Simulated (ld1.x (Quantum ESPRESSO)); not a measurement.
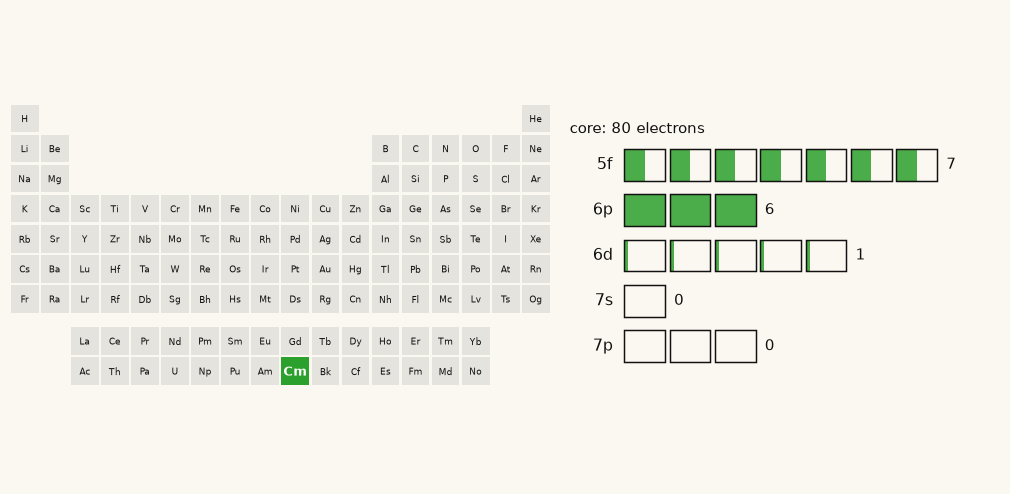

Left, the place of curium in the periodic table; right, the valence shells of the reference configuration: a box for each of the 2l + 1 orbitals, shaded by the share of the shell that is filled, with the electron count at the right.

## Pseudopotential generation: Cm (part 1 of 2)

- system: curium (Cm, Z = 96), core [Xe] 4f14 5d10 6s2, reference valence 5f7 6p6 6d1 7s0 7p0 (an ion of charge +2), valence charge 16.
- method: ultrasoft potential, PBE, fully relativistic, made with ld1.x (Quantum ESPRESSO) 7.5

**The input**
```
 &input
   title='Cm', zed=96., rel=2, dft='PBE', iswitch=3,
   config='[Rn] 5f7 6d1 7s0 7p0', rel_dist='average',
   nld=7, rlderiv=2.90, eminld=-5.0, emaxld=5.0, deld=0.02
 /
 &inputp
   pseudotype=3, tm=.true., lloc=-1, rcloc=2.15,
   nlcc=.true., new_core_ps=.true., rcore=1.20,
   file_pseudopw='Cm.UPF', file_wfcaegen='ae.wfc', file_wfcncgen='nc.wfc', file_beta='beta', file_chi='chi', file_wfcusgen='us.wfc'
 /
8
7S  1  0   0.00   0.00  1.64  1.74  0.0
7S  1  0   0.00   1.20  1.64  1.74  0.0
6P  2  1   6.00   0.00  2.10  2.65  0.0
7P  3  1   0.00   0.00  2.10  2.65  0.0
6D  3  2   1.00   0.00  1.85  2.55  0.0
6D  3  2   0.00   0.65  1.85  2.55  0.0
5F  4  3   7.00   0.00  1.45  1.85  0.0
5F  4  3   0.00  -1.05  1.45  1.85  0.0
 &test
   configts(1)='5f7 6p6 6d1 7s0 7p0'
 /
```

**Input of the test run**
```
 &input
   title='Cm', zed=96., rel=2, dft='PBE', iswitch=2,
   config='[Rn] 5f7 6d1 7s0 7p0', rel_dist='average'
 /
 &test
   file_pseudo='Cm.UPF', nconf=8,
   configts(1)='5f7 6p6 6d1 7s0 7p0',
   configts(2)='5f7 6p6 6d1 7s2 7p0',
   configts(3)='5f7 6p6 6d1 7s1 7p0',
   configts(4)='5f7 6p6 6d0 7s0 7p0',
   configts(5)='5f6 6p6 6d2 7s2 7p0',
   configts(6)='5f7 6p6 6d2 7s1 7p0',
   configts(7)='5f8 6p6 6d0 7s2 7p0',
   configts(8)='5f7 6p6 6d1 7s0 7p1'
 /
```

Command:
```bash
ld1.x < Cm.in > Cm.out
```

**The program's output**
```
     Program LD1 v.7.5
     --------------------------- All-electron run ----------------------------

     Cm
     dirac relativistic calculation

     atomic number is 96.00
     dft =PBE   lsd =0 sic =0 latt =0  beta=0.20 tr2=1.0E-14
     Exchange-correlation= PBE
                           (   1   4   3   4   0   0   0)
     mesh =1295 r(mesh) = 100.54967 a.u. xmin = -7.00 dx = 0.01250
     1 Ry =  13.60569312 eV, c = 137.03599908

     n l j   nl                  e(Ry)          e(Ha)          e(eV)
     Spin orbit split results
     1 0 0.5 1S 1( 2.00)     -9456.0987     -4728.0493   -128656.7765
     2 0 0.5 2S 1( 2.00)     -1796.0136      -898.0068    -24436.0093
     2 1 0.5 2P 1( 2.00)     -1733.4425      -866.7212    -23584.6866
     2 1 1.5 2P 1( 4.00)     -1384.7187      -692.3594    -18840.0582
     3 0 0.5 3S 1( 2.00)      -460.4550      -230.2275     -6264.8099
     3 1 0.5 3P 1( 2.00)      -432.1581      -216.0790     -5879.8104
     3 1 1.5 3P 1( 4.00)      -350.8954      -175.4477     -4774.1758
     4 0 0.5 4S 1( 2.00)      -121.1716       -60.5858     -1648.6233
     4 1 0.5 4P 1( 2.00)      -108.2902       -54.1451     -1473.3627
     4 1 1.5 4P 1( 4.00)       -86.6488       -43.3244     -1178.9176
     3 2 1.5 3D 1( 4.00)      -307.1509      -153.5755     -4179.0011
     3 2 2.5 3D 1( 6.00)      -291.0955      -145.5477     -3960.5557
     5 0 0.5 5S 1( 2.00)       -28.3860       -14.1930      -386.2111
     5 1 0.5 5P 1( 2.00)       -23.2326       -11.6163      -316.0954
     5 1 1.5 5P 1( 4.00)       -17.8450        -8.9225      -242.7933
     4 2 1.5 4D 1( 4.00)       -66.4732       -33.2366      -904.4145
     4 2 2.5 4D 1( 6.00)       -62.5576       -31.2788      -851.1399
     6 0 0.5 6S 1( 2.00)        -5.1152        -2.5576       -69.5963
     5 2 1.5 5D 1( 4.00)       -10.3482        -5.1741      -140.7944
     5 2 2.5 5D 1( 6.00)        -9.5442        -4.7721      -129.8554
     4 3 2.5 4F 1( 6.00)       -35.9948       -17.9974      -489.7340
     4 3 3.5 4F 1( 8.00)       -34.9376       -17.4688      -475.3502
     6 1 0.5 6P 1( 2.00)        -3.5925        -1.7962       -48.8781
     6 1 1.5 6P 1( 4.00)        -2.7142        -1.3571       -36.9281
     5 3 2.5 5F 1( 3.00)        -1.5609        -0.7805       -21.2374
     5 3 3.5 5F 1( 4.00)        -1.4576        -0.7288       -19.8322
     6 2 1.5 6D 1( 0.40)        -1.1029        -0.5515       -15.0059
     6 2 2.5 6D 1( 0.60)        -1.0429        -0.5214       -14.1892
     7 0 0.5 7S 1( 0.00)        -1.1672        -0.5836       -15.8799
     7 1 0.5 7P 1( 0.00)        -0.8598        -0.4299       -11.6986
     7 1 1.5 7P 1( 0.00)        -0.7466        -0.3733       -10.1587
     Averaged results
     1 0     1S 1( 2.00)     -9456.0987     -4728.0493   -128656.7765
     2 0     2S 1( 2.00)     -1796.0136      -898.0068    -24436.0093
     2 1     2P 1( 6.00)     -1500.9600      -750.4800    -20421.6010
     3 0     3S 1( 2.00)      -460.4550      -230.2275     -6264.8099
     3 1     3P 1( 6.00)      -377.9830      -188.9915     -5142.7207
     4 0     4S 1( 2.00)      -121.1716       -60.5858     -1648.6233
     4 1     4P 1( 6.00)       -93.8626       -46.9313     -1277.0659
     3 2     3D 1(10.00)      -297.5177      -148.7588     -4047.9339
     5 0     5S 1( 2.00)       -28.3860       -14.1930      -386.2111
     5 1     5P 1( 6.00)       -19.6408        -9.8204      -267.2273
     4 2     4D 1(10.00)       -64.1239       -32.0619      -872.4497
     6 0     6S 1( 2.00)        -5.1152        -2.5576       -69.5963
     5 2     5D 1(10.00)        -9.8658        -4.9329      -134.2310
     4 3     4F 1(14.00)       -35.3907       -17.6953      -481.5147
     6 1     6P 1( 6.00)        -3.0069        -1.5035       -40.9114
     5 3     5F 1( 7.00)        -1.5019        -0.7510       -20.4344
     6 2     6D 1( 1.00)        -1.0669        -0.5334       -14.5158
     7 0     7S 1( 0.00)        -1.1672        -0.5836       -15.8799
     7 1     7P 1( 0.00)        -0.7844        -0.3922       -10.6720

     final scf error:  8.9E-15 reached in  32 iterations

     Etot =  -62731.311972 Ry,  -31365.655986 Ha, -853502.979890 eV

     Ekin =   79006.882777 Ry,   39503.441389 Ha, 1074943.401672 eV
     Encl = -163824.017182 Ry,  -81912.008591 Ha,-2228939.303957 eV
     Eh   =   23122.266613 Ry,   11561.133306 Ha,  314594.463842 eV
     Exc  =   -1036.444180 Ry,    -518.222090 Ha,  -14101.541448 eV

     normalization and overlap integrals

     s(1S/1S) =  1.000000  <r> =   0.0128  <r2> =    0.0002  r(max) =   0.0075
     s(2S/2S) =  1.000000  <r> =   0.0528  <r2> =    0.0034  r(max) =   0.0450
     s(2P/2P) =  1.000000  <r> =   0.0425  <r2> =    0.0023  r(max) =   0.0325
     s(2P/2P) =  1.000000  <r> =   0.0533  <r2> =    0.0035  r(max) =   0.0417
     s(3S/3S) =  1.000000  <r> =   0.1378  <r2> =    0.0219  r(max) =   0.1285
     s(3P/3P) =  1.000000  <r> =   0.1292  <r2> =    0.0196  r(max) =   0.1192
     s(3P/3P) =  1.000000  <r> =   0.1486  <r2> =    0.0257  r(max) =   0.1368
     s(4S/4S) =  1.000000  <r> =   0.2984  <r2> =    0.1007  r(max) =   0.2860
     s(4P/4P) =  1.000000  <r> =   0.2961  <r2> =    0.1000  r(max) =   0.2824
     s(4P/4P) =  1.000000  <r> =   0.3337  <r2> =    0.1265  r(max) =   0.3161
     s(3D/3D) =  1.000000  <r> =   0.1278  <r2> =    0.0192  r(max) =   0.1052
     s(3D/3D) =  1.000000  <r> =   0.1334  <r2> =    0.0208  r(max) =   0.1106
     s(5S/5S) =  1.000000  <r> =   0.6135  <r2> =    0.4210  r(max) =   0.5831
     s(5P/5P) =  1.000000  <r> =   0.6351  <r2> =    0.4531  r(max) =   0.5979
     s(5P/5P) =  1.000000  <r> =   0.7148  <r2> =    0.5735  r(max) =   0.6691
     s(4D/4D) =  1.000000  <r> =   0.3287  <r2> =    0.1245  r(max) =   0.3044
     s(4D/4D) =  1.000000  <r> =   0.3397  <r2> =    0.1327  r(max) =   0.3121
     s(6S/6S) =  1.000000  <r> =   1.3462  <r2> =    2.0246  r(max) =   1.2345
     s(5D/5D) =  1.000000  <r> =   0.7895  <r2> =    0.7078  r(max) =   0.7212
     s(5D/5D) =  1.000000  <r> =   0.8171  <r2> =    0.7582  r(max) =   0.7395
     s(4F/4F) =  1.000000  <r> =   0.3250  <r2> =    0.1232  r(max) =   0.2653
     s(4F/4F) =  1.000000  <r> =   0.3303  <r2> =    0.1271  r(max) =   0.2686
     s(6P/6P) =  1.000000  <r> =   1.4980  <r2> =    2.5217  r(max) =   1.3474
     s(6P/6P) =  1.000000  <r> =   1.7416  <r2> =    3.4108  r(max) =   1.5460
     s(5F/5F) =  1.000000  <r> =   1.2023  <r2> =    1.7646  r(max) =   0.9145
     s(5F/5F) =  1.000000  <r> =   1.2386  <r2> =    1.8805  r(max) =   0.9260
     s(6D/6D) =  1.000000  <r> =   2.5439  <r2> =    7.4536  r(max) =   2.0609
     s(6D/6D) =  1.000000  <r> =   2.6656  <r2> =    8.1771  r(max) =   2.1666
     s(7S/7S) =  1.000000  <r> =   3.3260  <r2> =   12.3209  r(max) =   2.9986
     s(7P/7P) =  1.000000  <r> =   3.9396  <r2> =   17.2980  r(max) =   3.5277
     s(7P/7P) =  1.000000  <r> =   4.4376  <r2> =   21.8981  r(max) =   4.0477

     ------------------------ End of All-electron run ------------------------

     --------------------- Generating US pseudopotential ---------------------

      Generating local potential from pseudized AE potential:
      Matching radius rcloc =   2.1500

      Local pseudo, rcloc= 2.140 Estimated cut-off energy=     5.21 Ry

      Computing core charge for nlcc:

       r > 1.20 : true rho core
      Core charge pseudized with two Bessel functions
      Integrated core pseudo-charge :  20.80

     Fully relativistic calculation: |psi|^2

     Wfc 7S LC norm =  0.99994164 SC norm =  0.00005554 missing  0.00000283

     Wfc 6P LC norm =  0.99971774 SC norm =  0.00028220 missing  0.00000006

     Wfc 6P LC norm =  0.99979224 SC norm =  0.00020719 missing  0.00000057

     Wfc 7P LC norm =  0.99995843 SC norm =  0.00004111 missing  0.00000046

     Wfc 7P LC norm =  0.99996584 SC norm =  0.00003029 missing  0.00000387

     Wfc 6D LC norm =  0.99990758 SC norm =  0.00009236 missing  0.00000007

     Wfc 6D LC norm =  0.99991648 SC norm =  0.00007868 missing  0.00000484

     Wfc 5F LC norm =  0.99957708 SC norm =  0.00042292 missing  0.00000000

     Wfc 5F LC norm =  0.99959746 SC norm =  0.00040216 missing  0.00000038

      Wfc   7S  rcut= 1.625  Using Troullier-Martins method
      Wfc-us  7S rcutus= 1.752  Estimated cut-off energy=    30.58 Ry

      Wfc   7S  rcut= 1.625  Using Troullier-Martins method
      Wfc-us  7S rcutus= 1.752  Estimated cut-off energy=    34.31 Ry

      Wfc   6P  rcut= 2.087  Using Troullier-Martins method
      Wfc-us  6P rcutus= 2.680  Estimated cut-off energy=    12.34 Ry

      Wfc   6P  rcut= 2.087  Using Troullier-Martins method
      Wfc-us  6P rcutus= 2.680  Estimated cut-off energy=    11.95 Ry

      Wfc   7P  rcut= 2.087  Using Troullier-Martins method
      Wfc-us  7P rcutus= 2.680  Estimated cut-off energy=    23.12 Ry
     Message from routine find_coeff:
     giving up minimization, the error is still 0.1891E+03

      Wfc   7P  rcut= 2.087  Using Troullier-Martins method
      Wfc-us  7P rcutus= 2.680  Estimated cut-off energy=    22.11 Ry

      Wfc   6D  rcut= 1.842  Using Troullier-Martins method
      Wfc-us  6D rcutus= 2.549  Estimated cut-off energy=    17.55 Ry

      Wfc   6D  rcut= 1.842  Using Troullier-Martins method
      Wfc-us  6D rcutus= 2.549  Estimated cut-off energy=    17.44 Ry

      Wfc   6D  rcut= 1.842  Using Troullier-Martins method
      Wfc-us  6D rcutus= 2.549  Estimated cut-off energy=    26.66 Ry

      Wfc   6D  rcut= 1.842  Using Troullier-Martins method
      Wfc-us  6D rcutus= 2.549  Estimated cut-off energy=    25.03 Ry

      Wfc   5F  rcut= 1.434  Using Troullier-Martins method
      Wfc-us  5F rcutus= 1.842  Estimated cut-off energy=    47.34 Ry

      Wfc   5F  rcut= 1.434  Using Troullier-Martins method
      Wfc-us  5F rcutus= 1.842  Estimated cut-off energy=    47.22 Ry

      Wfc   5F  rcut= 1.434  Using Troullier-Martins method
      Wfc-us  5F rcutus= 1.842  Estimated cut-off energy=    55.35 Ry

      Wfc   5F  rcut= 1.434  Using Troullier-Martins method
      Wfc-us  5F rcutus= 1.842  Estimated cut-off energy=    52.20 Ry

     ------------------- End of pseudopotential generation -------------------

     --------------------------- All-electron run ----------------------------

     Cm
     dirac relativistic calculation

     atomic number is 96.00
     dft =PBE   lsd =0 sic =0 latt =0  beta=0.20 tr2=1.0E-14
     Exchange-correlation= PBE
                           (   1   4   3   4   0   0   0)
     mesh =1295 r(mesh) = 100.54967 a.u. xmin = -7.00 dx = 0.01250
     1 Ry =  13.60569312 eV, c = 137.03599908

     n l j   nl                  e(Ry)          e(Ha)          e(eV)
     Spin orbit split results
     1 0 0.5 1S 1( 2.00)     -9456.0987     -4728.0493   -128656.7765
     2 0 0.5 2S 1( 2.00)     -1796.0136      -898.0068    -24436.0093
     2 1 0.5 2P 1( 2.00)     -1733.4425      -866.7212    -23584.6866
     2 1 1.5 2P 1( 4.00)     -1384.7187      -692.3594    -18840.0582
     3 0 0.5 3S 1( 2.00)      -460.4550      -230.2275     -6264.8099
     3 1 0.5 3P 1( 2.00)      -432.1581      -216.0790     -5879.8104
     3 1 1.5 3P 1( 4.00)      -350.8954      -175.4477     -4774.1758
     4 0 0.5 4S 1( 2.00)      -121.1716       -60.5858     -1648.6233
     4 1 0.5 4P 1( 2.00)      -108.2902       -54.1451     -1473.3627
     4 1 1.5 4P 1( 4.00)       -86.6488       -43.3244     -1178.9176
     3 2 1.5 3D 1( 4.00)      -307.1509      -153.5755     -4179.0011
     3 2 2.5 3D 1( 6.00)      -291.0955      -145.5477     -3960.5557
     5 0 0.5 5S 1( 2.00)       -28.3860       -14.1930      -386.2111
     5 1 0.5 5P 1( 2.00)       -23.2326       -11.6163      -316.0954
     5 1 1.5 5P 1( 4.00)       -17.8450        -8.9225      -242.7933
     4 2 1.5 4D 1( 4.00)       -66.4732       -33.2366      -904.4145
     4 2 2.5 4D 1( 6.00)       -62.5576       -31.2788      -851.1399
     6 0 0.5 6S 1( 2.00)        -5.1152        -2.5576       -69.5963
     5 2 1.5 5D 1( 4.00)       -10.3482        -5.1741      -140.7944
     5 2 2.5 5D 1( 6.00)        -9.5442        -4.7721      -129.8554
     4 3 2.5 4F 1( 6.00)       -35.9948       -17.9974      -489.7340
     4 3 3.5 4F 1( 8.00)       -34.9376       -17.4688      -475.3502
     6 1 0.5 6P 1( 2.00)        -3.5925        -1.7962       -48.8781
     6 1 1.5 6P 1( 4.00)        -2.7142        -1.3571       -36.9281
     5 3 2.5 5F 1( 3.00)        -1.5609        -0.7805       -21.2374
     5 3 3.5 5F 1( 4.00)        -1.4576        -0.7288       -19.8322
     6 2 1.5 6D 1( 0.40)        -1.1029        -0.5515       -15.0059
     6 2 2.5 6D 1( 0.60)        -1.0429        -0.5214       -14.1892
     7 0 0.5 7S 1( 0.00)        -1.1672        -0.5836       -15.8799
     7 1 0.5 7P 1( 0.00)        -0.8598        -0.4299       -11.6986
     7 1 1.5 7P 1( 0.00)        -0.7466        -0.3733       -10.1587
     Averaged results
     1 0     1S 1( 2.00)     -9456.0987     -4728.0493   -128656.7765
     2 0     2S 1( 2.00)     -1796.0136      -898.0068    -24436.0093
     2 1     2P 1( 6.00)     -1500.9600      -750.4800    -20421.6010
     3 0     3S 1( 2.00)      -460.4550      -230.2275     -6264.8099
     3 1     3P 1( 6.00)      -377.9830      -188.9915     -5142.7207
     4 0     4S 1( 2.00)      -121.1716       -60.5858     -1648.6233
     4 1     4P 1( 6.00)       -93.8626       -46.9313     -1277.0659
     3 2     3D 1(10.00)      -297.5177      -148.7588     -4047.9339
     5 0     5S 1( 2.00)       -28.3860       -14.1930      -386.2111
     5 1     5P 1( 6.00)       -19.6408        -9.8204      -267.2273
     4 2     4D 1(10.00)       -64.1239       -32.0619      -872.4497
     6 0     6S 1( 2.00)        -5.1152        -2.5576       -69.5963
     5 2     5D 1(10.00)        -9.8658        -4.9329      -134.2310
     4 3     4F 1(14.00)       -35.3907       -17.6953      -481.5147
     6 1     6P 1( 6.00)        -3.0069        -1.5035       -40.9114
     5 3     5F 1( 7.00)        -1.5019        -0.7510       -20.4344
     6 2     6D 1( 1.00)        -1.0669        -0.5334       -14.5158
     7 0     7S 1( 0.00)        -1.1672        -0.5836       -15.8799
     7 1     7P 1( 0.00)        -0.7844        -0.3922       -10.6720

     final scf error:  8.9E-15 reached in  32 iterations

     Etot =  -62731.311972 Ry,  -31365.655986 Ha, -853502.979890 eV

     Ekin =   79006.882777 Ry,   39503.441389 Ha, 1074943.401672 eV
     Encl = -163824.017182 Ry,  -81912.008591 Ha,-2228939.303957 eV
     Eh   =   23122.266613 Ry,   11561.133306 Ha,  314594.463842 eV
     Exc  =   -1036.444180 Ry,    -518.222090 Ha,  -14101.541448 eV

     normalization and overlap integrals

     s(1S/1S) =  1.000000  <r> =   0.0128  <r2> =    0.0002  r(max) =   0.0075
     s(2S/2S) =  1.000000  <r> =   0.0528  <r2> =    0.0034  r(max) =   0.0450
     s(2P/2P) =  1.000000  <r> =   0.0425  <r2> =    0.0023  r(max) =   0.0325
     s(2P/2P) =  1.000000  <r> =   0.0533  <r2> =    0.0035  r(max) =   0.0417
     s(3S/3S) =  1.000000  <r> =   0.1378  <r2> =    0.0219  r(max) =   0.1285
     s(3P/3P) =  1.000000  <r> =   0.1292  <r2> =    0.0196  r(max) =   0.1192
     s(3P/3P) =  1.000000  <r> =   0.1486  <r2> =    0.0257  r(max) =   0.1368
     s(4S/4S) =  1.000000  <r> =   0.2984  <r2> =    0.1007  r(max) =   0.2860
     s(4P/4P) =  1.000000  <r> =   0.2961  <r2> =    0.1000  r(max) =   0.2824
     s(4P/4P) =  1.000000  <r> =   0.3337  <r2> =    0.1265  r(max) =   0.3161
     s(3D/3D) =  1.000000  <r> =   0.1278  <r2> =    0.0192  r(max) =   0.1052
     s(3D/3D) =  1.000000  <r> =   0.1334  <r2> =    0.0208  r(max) =   0.1106
     s(5S/5S) =  1.000000  <r> =   0.6135  <r2> =    0.4210  r(max) =   0.5831
     s(5P/5P) =  1.000000  <r> =   0.6351  <r2> =    0.4531  r(max) =   0.5979
     s(5P/5P) =  1.000000  <r> =   0.7148  <r2> =    0.5735  r(max) =   0.6691
     s(4D/4D) =  1.000000  <r> =   0.3287  <r2> =    0.1245  r(max) =   0.3044
     s(4D/4D) =  1.000000  <r> =   0.3397  <r2> =    0.1327  r(max) =   0.3121
     s(6S/6S) =  1.000000  <r> =   1.3462  <r2> =    2.0246  r(max) =   1.2345
     s(5D/5D) =  1.000000  <r> =   0.7895  <r2> =    0.7078  r(max) =   0.7212
     s(5D/5D) =  1.000000  <r> =   0.8171  <r2> =    0.7582  r(max) =   0.7395
     s(4F/4F) =  1.000000  <r> =   0.3250  <r2> =    0.1232  r(max) =   0.2653
     s(4F/4F) =  1.000000  <r> =   0.3303  <r2> =    0.1271  r(max) =   0.2686
     s(6P/6P) =  1.000000  <r> =   1.4980  <r2> =    2.5217  r(max) =   1.3474
     s(6P/6P) =  1.000000  <r> =   1.7416  <r2> =    3.4108  r(max) =   1.5460
     s(5F/5F) =  1.000000  <r> =   1.2023  <r2> =    1.7646  r(max) =   0.9145
     s(5F/5F) =  1.000000  <r> =   1.2386  <r2> =    1.8805  r(max) =   0.9260
     s(6D/6D) =  1.000000  <r> =   2.5439  <r2> =    7.4536  r(max) =   2.0609
     s(6D/6D) =  1.000000  <r> =   2.6656  <r2> =    8.1771  r(max) =   2.1666
     s(7S/7S) =  1.000000  <r> =   3.3260  <r2> =   12.3209  r(max) =   2.9986
     s(7P/7P) =  1.000000  <r> =   3.9396  <r2> =   17.2980  r(max) =   3.5277
     s(7P/7P) =  1.000000  <r> =   4.4376  <r2> =   21.8981  r(max) =   4.0477

     ------------------------ End of All-electron run ------------------------

     Computing logarithmic derivative in   2.90642

       Warning: n=1, l=0 expected 0 nodes, found 1
       Setting wfc to zero for this iteration
       (This warning will only be printed once per wavefunction)

       Zero norm: self consistency problem; state:  7 (l=  0, j=0.5)
     Computing logarithmic derivative in   2.90642
     Computing the partial wave expansion
     R is outside the sphere for l=    0 j= 0.50
     R is outside the sphere for l=    0 j= 0.50
     R is outside the sphere for l=    1 j= 0.50
     R is outside the sphere for l=    1 j= 0.50
     R is outside the sphere for l=    1 j= 1.50
     R is outside the sphere for l=    1 j= 1.50
     R is outside the sphere for l=    2 j= 1.50
     R is outside the sphere for l=    2 j= 1.50
     R is outside the sphere for l=    2 j= 2.50
     R is outside the sphere for l=    2 j= 2.50
     R is outside the sphere for l=    3 j= 2.50
     R is outside the sphere for l=    3 j= 2.50
     R is outside the sphere for l=    3 j= 3.50
     R is outside the sphere for l=    3 j= 3.50

     ---------------------- Testing the pseudopotential ----------------------

     Cm
     dirac relativistic calculation

     atomic number is 96.00   valence charge is 16.00
     dft =PBE   lsd =0 sic =0 latt =0  beta=0.20 tr2=1.0E-14
     mesh =1295 r(mesh) = 100.54967 xmin = -7.00 dx = 0.01250

     n l  j  nl             e AE (Ry)       e PS (Ry)    De AE-PS (Ry)
     4 3 2.5 5F   1( 3.00)       -1.56092       -1.56102        0.00010
     4 3 3.5 5F   1( 4.00)       -1.45764       -1.45770        0.00006
     2 1 0.5 6P   1( 2.00)       -3.59247       -3.59213       -0.00035
     2 1 1.5 6P   1( 4.00)       -2.71416       -2.71378       -0.00039
     3 2 1.5 6D   1( 0.40)       -1.10291       -1.10265       -0.00026
     3 2 2.5 6D   1( 0.60)       -1.04288       -1.04265       -0.00023
     1 0 0.5 7S   1( 0.00)       -1.16715       -1.16715        0.00000
     3 1 0.5 7P   1( 0.00)       -0.85983       -0.76794       -0.09189  !
     3 1 1.5 7P   1( 0.00)       -0.74665       -0.66756       -0.07909  !

     eps = 6.0E-15  iter =  7

     Etot =  -62731.311972 Ry,  -31365.655986 Ha, -853502.979890 eV
     Etotps =  -194.817336 Ry,     -97.408668 Ha,   -2650.624889 eV

     Ekin =      43.310687 Ry,      21.655343 Ha,     589.271910 eV
     Encl =    -303.317334 Ry,    -151.658667 Ha,   -4126.842559 eV
     Ehrt =     117.587826 Ry,      58.793913 Ha,    1599.863879 eV
     Ecxc =     -74.092134 Ry,     -37.046067 Ha,   -1008.074843 eV
     (Ecc =     -50.268812 Ry,     -25.134406 Ha,    -683.942032 eV)
     Epseu=      21.693619 Ry,      10.846810 Ha,     295.156724 eV

     ---------------------- End of pseudopotential test ----------------------
```

(Continued in part 2.) Outcome of the run: generated, but the overlap operator is not positive, so unusable; the Bessel test doesn't meet the 6d5/2 level; ld1.x warns of wrong node counts.

Timing: the run behind this took 3.2 s of wall time on one thread (processor not recorded).
